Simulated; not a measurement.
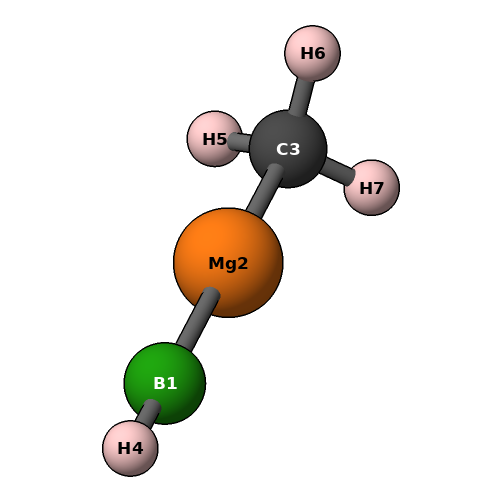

The questions are on Mulliken charges. Charge 0, doublet. Computed geometry: PBE0-D4/def2-TZVP optimisation. No frequency run is at hand to confirm it as a minimum. Method: UKS PBE0-D4/def2-TZVP.

List the Mulliken charges.

```tsv
atom	value (e)
B1	−0.23
Mg2	0.56
C3	−0.83
H4	0.07
H5	0.14
H6	0.15
H7	0.14
```

Mulliken values depend strongly on the basis set and can even reverse the polarity of a bond.

A run of the PBE0-D4/def2-TZVP calculation behind this (7 atoms in its input) took 81 s on 2 threads of Intel Xeon Platinum 8488C. The host was shared, and the program was a development build.
